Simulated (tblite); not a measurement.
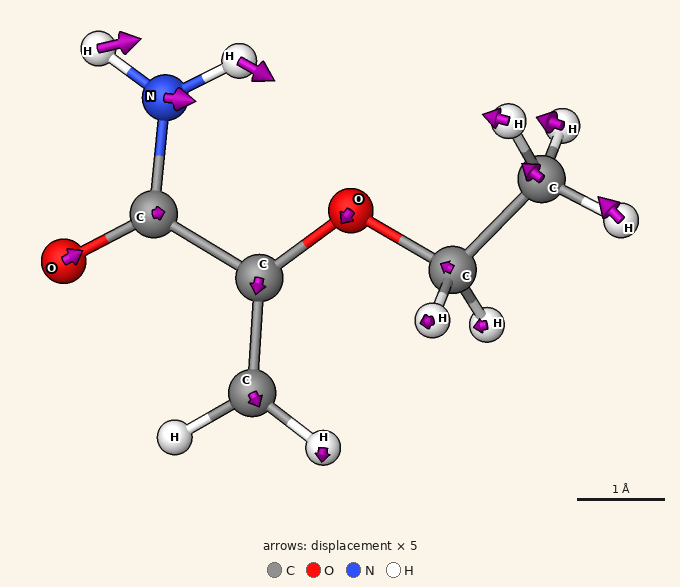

This is a relaxation of C5H9NO2. The starting structure is drawn; purple arrows show the displacements, magnified 5 times. The two geometries are superimposed by the best rigid fit.

Style: ball-and-stick. Shown at a tilt.

Level of theory: GFN2-xTB geometry optimisation, gas phase (tblite). 

> Which element moves most?

Hydrogen: up to 0.11 Å, against 0.08 Å for nitrogen.

> What did the optimiser do to the structure, and how much energy did it gain?

The largest move after the best rigid fit is that of an H atom, 0.11 Å. Largest moves by element: H 0.11 Å, N 0.08 Å, C 0.07 Å, O 0.05 Å. Some distances before and after: C–O 1.237 → 1.212 Å, C–O 1.440 → 1.416 Å, C–H 1.093 → 1.074 Å, C–H 1.081 → 1.098 Å. Bond angles that change, for instance: C–C–H 121.4° → 117.9°, C–C–C 116.3° → 119.6°, O–C–C 115.9° → 113.0°. After 41 geometry steps the energy has fallen by 2.34 kcal/mol. Cost: 0.19 s on 1 thread of Arm Neoverse V2 (shared host).
